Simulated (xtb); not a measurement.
# GFN2-xTB run of [BNH2Br2]+ (SMILES [NH2+]B(Br)Br)

We compute a geometry optimisation of [BNH2Br2]+. 

The calculation is run with xtb 6.7.1 later snapshot.

2 further runs of the same task are left out: 2 set aside as unsound or not needed.

## Step 1: Starting point

[BNH2Br2]+ has 6 atoms, charge +1, and is taken as a doublet. As SMILES, `[NH2+]B(Br)Br`. All atoms were displaced at random from a relaxed shape. The run starts from this shape.

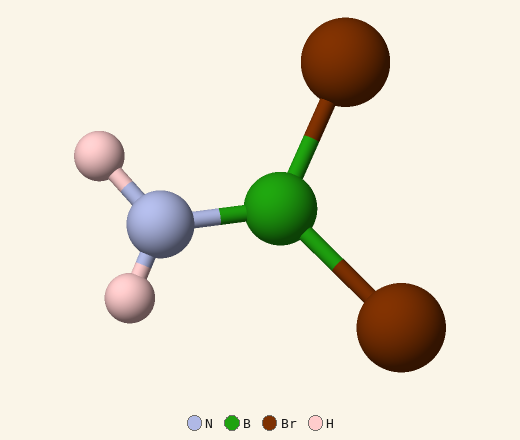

Viewed from a chosen angle; nitrogen light blue, boron green, bromine brown, hydrogen pink.

## Step 2: A geometry optimisation at GFN2-xTB

Input file start.xyz:

```xyz
6

N      0.74900     0.26304     0.48069
B     -0.43838    -0.09561    -0.29234
Br    -1.60250     1.23254    -1.05543
Br    -0.76142    -1.95324    -1.11879
H      0.86332     1.29289     0.89917
H      1.23506    -0.41432     0.93788
```

Run with:

```sh
$ xtb -o crude --chrg 1 --uhf 1 -- start.xyz > xtb.out
```

Standard output:

```text
* xtb version 6.7.1
[...]
          :  # basis functions                  30          :
[...]
          :  # electrons                        23          :
[...]
          :  Hamiltonian                  GFN2-xTB          :
[...]
          :  net charge                          1          :
          :  unpaired electrons                  1          :
[...]
   *** convergence criteria satisfied after 28 iterations ***
[...]
   *** GEOMETRY OPTIMIZATION CONVERGED AFTER 5 ITERATIONS ***
[...]
   *** convergence criteria satisfied after 3 iterations ***
[...]
         ::                     SUMMARY                     ::
         :::::::::::::::::::::::::::::::::::::::::::::::::::::
         :: total energy             -12.901080546259 Eh    ::
         :: gradient norm              0.008987715442 Eh/a0 ::
         :: HOMO-LUMO gap              5.270576633869 eV    ::
         ::.................................................::
         :: SCC energy               -12.979848900092 Eh    ::
         :: -> isotropic ES            0.137604322532 Eh    ::
         :: -> anisotropic ES          0.002035435492 Eh    ::
         :: -> anisotropic XC         -0.000056225434 Eh    ::
         :: -> dispersion             -0.003534009954 Eh    ::
         :: repulsion energy           0.078768353833 Eh    ::
         :: add. restraining           0.000000000000 Eh    ::
         :: total charge               1.000000000000 e     ::
         :::::::::::::::::::::::::::::::::::::::::::::::::::::
[...]
        12        1.0384           -0.6552563             -17.8304 (HOMO)
        13                         -0.4615662             -12.5599 (LUMO)
[...]
     #   Z          covCN         q      C6AA      α(0)
     1   7          2.591    -0.255    26.640     7.665
     2   5          2.535     0.382    17.075     7.128
     3  35          1.371     0.177   180.226    21.646
     4  35          1.370     0.175   180.291    21.650
     5   1          0.860     0.261     0.842     1.438
     6   1          0.860     0.260     0.844     1.439
[...]
     #   Z sym  total        # sym  WBO       # sym  WBO       # sym  WBO
 ---------------------------------------------------------------------------
     1   7      3.514 --     2      1.603     5      0.909     6      0.909
     2   5      3.469 --     1      1.603     3      0.932     4      0.920
     3  35      1.441 --     2      0.932     4      0.448
     4  35      1.429 --     2      0.920     3      0.448
     5   1      0.932 --     1      0.909
     6   1      0.932 --     1      0.909
 ---------------------------------------------------------------------------
[...]
molecular dipole:
                 x           y           z       tot (Debye)
 q only:       -0.312       0.007      -0.322
   full:       -0.074       0.063      -0.142       0.436
molecular quadrupole (traceless):
[...]
          | TOTAL ENERGY              -12.901080546259 Eh   |
          | GRADIENT NORM               0.008987715442 Eh/α |
          | HOMO-LUMO GAP               5.270576633869 eV   |
           -------------------------------------------------
[...]
```

Standard error:

```text
normal termination of xtb
```

It also wrote xtbopt.xyz:

```text
6
 energy: -12.901080546259 gnorm: 0.008987715442 xtb: 6.7.1
N            0.66752893605464        0.26394749686039        0.53112631338769
B           -0.32294957105813       -0.04193517730620       -0.33614833017184
Br          -1.65294551786490        1.11980343245124       -1.10893892961687
Br          -0.79497272362125       -1.78219469408418       -1.04940862279638
H            0.84948315422909        1.18960842281282        0.89048869286114
H            1.29893572226055       -0.42392948073409        0.92406087633626
```

It took 0.074 s on 1 thread of Arm Neoverse N1, shared host.

The path in brief:

```tsv
step	energy from the first frame kept (eV)
0	0.0000
1	-0.5575
2	-0.5291
3	-0.6702
4	-0.6755
```

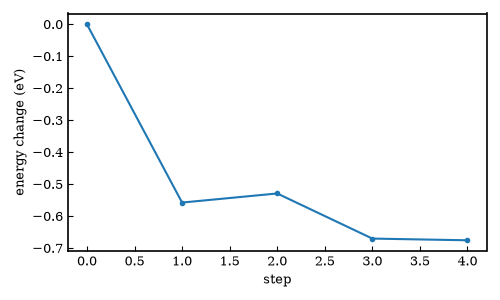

Energy along the run.

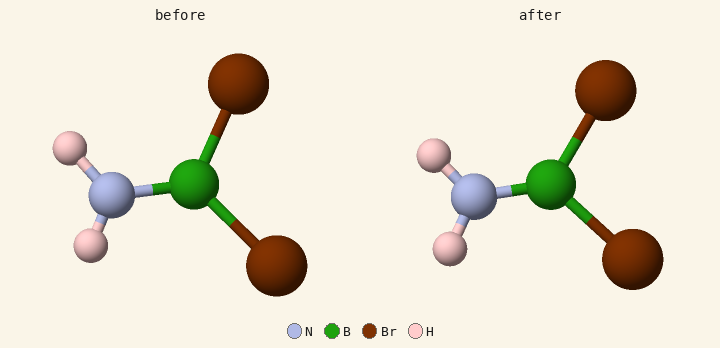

Before and after, at one scale.

After the run. Bond lengths: N1–B2 1.352 Å, B2–Br3 1.928 Å, B2–Br4 1.939 Å, N1–H5 1.010 Å, N1–H6 1.013 Å. Angles: N1–B2–Br3 128.8°, N1–B2–Br4 128.1°, Br3–B2–Br4 103.0°, B2–N1–H5 124.6°, B2–N1–H6 123.5°, H5–N1–H6 111.9°.

## Step 3: What came out

Level: GFN2-xTB.

```
                      quantity         value
       total energy at the end  -12.90108 Eh
   HOMO energy (partly filled)     -17.83 eV
                   LUMO energy     -12.56 eV
             dispersion energy  -9.28 kJ/mol
mean polarisability (D4 model)    61.0 bohr³
```

At the final geometry: Bond lengths: N1–B2 1.352 Å, B2–Br3 1.928 Å, B2–Br4 1.939 Å, N1–H5 1.010 Å, N1–H6 1.013 Å. Angles: N1–B2–Br3 128.8°, N1–B2–Br4 128.1°, Br3–B2–Br4 103.0°, B2–N1–H5 124.6°, B2–N1–H6 123.5°, H5–N1–H6 111.9°. The optimisation took 5 steps and changed the energy by -0.675 eV.
